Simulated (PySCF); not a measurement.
```yaml
atoms:
  - { symbol: C, position_ang: [-0.2397, 1.6451, -0.4461] }
  - { symbol: N, position_ang: [-0.4730, 0.2607, -0.1697] }
  - { symbol: N, position_ang: [-1.6669, -0.2850, -0.3063] }
  - { symbol: C, position_ang: [-1.4899, -1.5512, 0.0343] }
  - { symbol: N, position_ang: [-0.2373, -1.8431, 0.3841] }
  - { symbol: C, position_ang: [0.4054, -0.6869, 0.2524] }
  - { symbol: C, position_ang: [1.8140, -0.4664, 0.5149] }
  - { symbol: O, position_ang: [2.3806, 0.5915, 0.3881] }
  - { symbol: H, position_ang: [-1.1839, 2.0851, -0.7606] }
  - { symbol: H, position_ang: [0.1331, 2.1491, 0.4465] }
  - { symbol: H, position_ang: [0.5076, 1.7508, -1.2335] }
  - { symbol: H, position_ang: [-2.2845, -2.2679, 0.0277] }
  - { symbol: H, position_ang: [2.3301, -1.3815, 0.8505] }
```

Geometry: GFN2-xTB.

Computed with PBE0/def2-SVPD, SCF density, gas phase (PySCF).

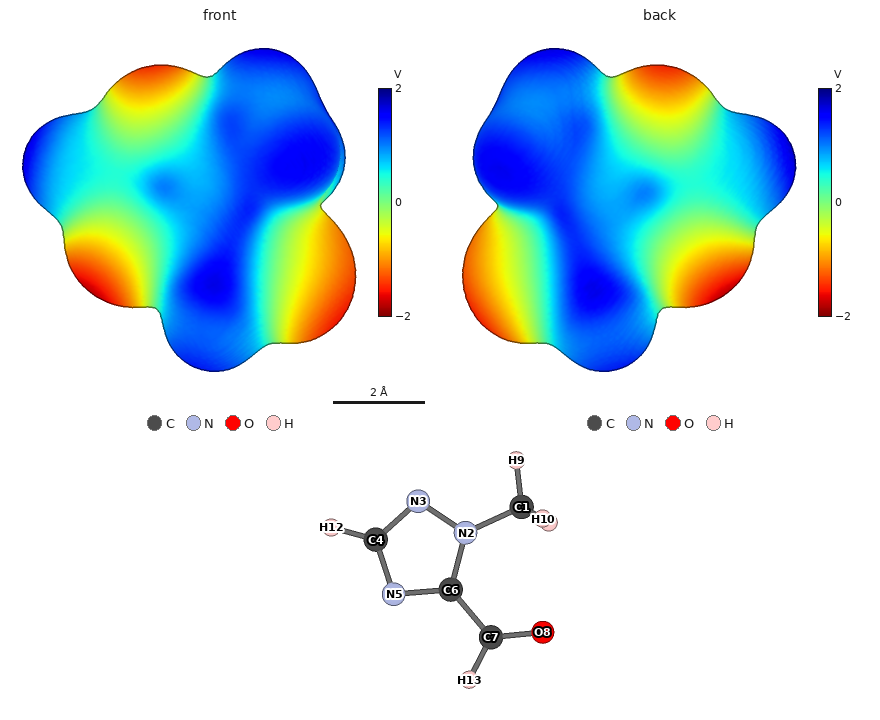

C₄H₅N₃O (SMILES Cn1ncnc1C=O). The electrostatic potential painted on the density surface at 0.004 e/bohr³, seen from the front and from behind; the colour scale runs from red (negative) to blue (positive). The bare structure is drawn below in the same view.

### Describe the electrostatic potential map.

The most negative region (about −1.7 V) lies over N5, the most positive (about +1.7 V) over C7, H9 and H12. N5 is a likely acceptor of a hydrogen bond.

### How polar is the molecule by this calculation?

Its dipole moment is 1.25 D.

The TDDFT PBE0/def2-SVPD run behind this (13 atoms in its input) took 98 s of wall time on one thread (processor not recorded).
